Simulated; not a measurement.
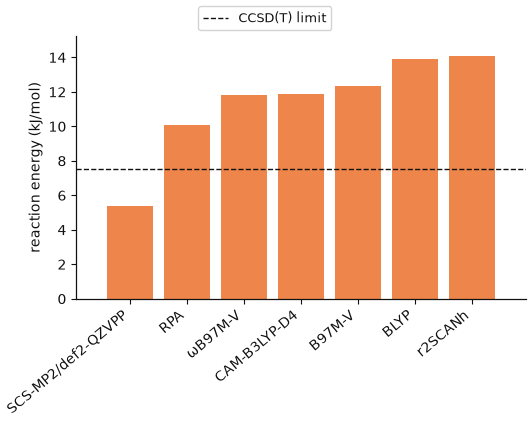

Electronic reaction energy of SiHICl₂ (Cl[SiH](Cl)I) + CH₃F₂ISi (C[Si](F)(F)I) → SiI₂Cl₂ (Cl[Si](Cl)(I)I) + CH₄F₂Si (C[SiH](F)F) (SMILES in brackets) at several levels (functionals in def2-TZVPP unless a basis is named), isolated molecules at PBE0-D4 triple-zeta geometries, minima by their frequencies, no zero-point or thermal terms. The line is frozen-core CCSD(T) at the basis limit (MP2 extrapolated from triple and quadruple zeta, plus CCSD(T) less MP2 in a smaller set). RPA holds a correlation term that converges slowly with the basis, so part of the distance to the limit is basis error. No dispersion term is added to BLYP and r2SCANh. The distance of SCS-MP2/def2-QZVPP to the limit includes basis error. Core potentials past Kr.

**Which level comes closest to the line (CCSD(T) limit), and which misses most?**

Closest SCS-MP2/def2-QZVPP (5.4 kJ/mol), against 7.5 kJ/mol; farthest r2SCANh (14.1 kJ/mol).

**Give the values.**

```csv
level,kJ/mol,less CCSD(T) limit
SCS-MP2/def2-QZVPP,5.4,−2.2
RPA,10.1,2.5
ωB97M-V,11.8,4.3
CAM-B3LYP-D4,11.9,4.3
B97M-V,12.3,4.8
BLYP,13.9,6.4
r2SCANh,14.1,6.5
CCSD(T) limit,7.5,0.0
```

Caveats: outer-core shells are correlated without core-valence functions, which makes the correlated values less sure; spin-orbit coupling is left out, and with I it can shift these values.
